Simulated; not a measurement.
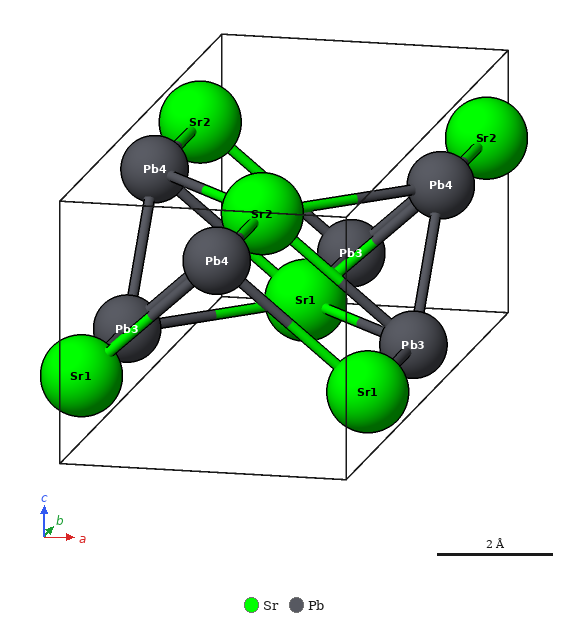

Fig. 1: The input geometry (ball-and-stick view of the cell 2 times as large as that of the calculation, set on its symmetry axes, seen slightly off an axis; atoms are numbered from 1 in the order of the input). An atom can appear more than once, as a periodic image. Near neighbours in the periodic cell (some may lie outside the picture): Sr has 7 Pb at 3.50 to 3.72 Å; Pb has 2 Pb at 3.15 Å and 7 Sr at 3.50 to 3.72 Å.

SrPb: single-point calculation

SrPb (Cmcm, 4 atoms in the cell), set up with DFT, PBE, plane waves, PAW.

The structure was built on a prototype by a generator; it need not be a known phase.

### The input
```yaml
crystal:
  lattice:
    - [2.5613937781, -6.2014140087, 0.0]
    - [2.5613937781, 6.2014140087, 0.0]
    - [0.0, 0.0, 4.7113761457]
  atoms:
    - { symbol: Sr, position: [0.8666175044, 0.1333824956, 0.25] }
    - { symbol: Sr, position: [0.1333824956, 0.8666175044, 0.75] }
    - { symbol: Pb, position: [0.5845918982, 0.4154081018, 0.25] }
    - { symbol: Pb, position: [0.4154081018, 0.5845918982, 0.75] }
basis:
  ecutwfc: 420
  ecutrho_ratio: 4
kpoints:
  mp_grid: { grid: [8, 8, 8] }
hamiltonian:
  xc: pbe
scf:
  max_iter: 80
output:
  forces: true
  stress: true
```

Run as:
```bash
dft run input.yaml --threads 2 --pin off --max-ram 2662MiB --backend cpu --events-out ev --progress --plain --runs-dir out
```

### The program's output
```
Error: YAML parse error: `scf.occupations.method` is required: fixed only where the cell keeps a band gap throughout the run, explicit beside scf.occupations.values (under evaluate: without them), else a smearing such as fermi_dirac (scf.occupations.width is optional; its entry in the input reference gives the default)
```

### What the run reported

| quantity | value |
| --- | --- |
| outcome | refused by the program |
| space group (tolerance 0.01 Å) | Cmcm (63) |
| hardware | 2 threads of Intel Xeon (Granite Rapids), 32 GiB of memory available, shared host |

### Diagnosis

The input was spoiled on purpose: no occupation method (`scf.occupations`). The program refused the input: “YAML parse error: `scf.occupations.method` is required: fixed only where the cell keeps a band gap throughout the run, explicit beside scf.occupations.values (under evaluate: without them), else a smearing such as fermi_dirac (scf.occupations.width is optional; its entry in the input reference gives the default)”

Cost: the run behind this (4 atoms in its input) lasted 0.03 s of wall time on 2 threads of Intel Xeon 6975P-C (Granite Rapids). The machine was shared, and the program was a development build.
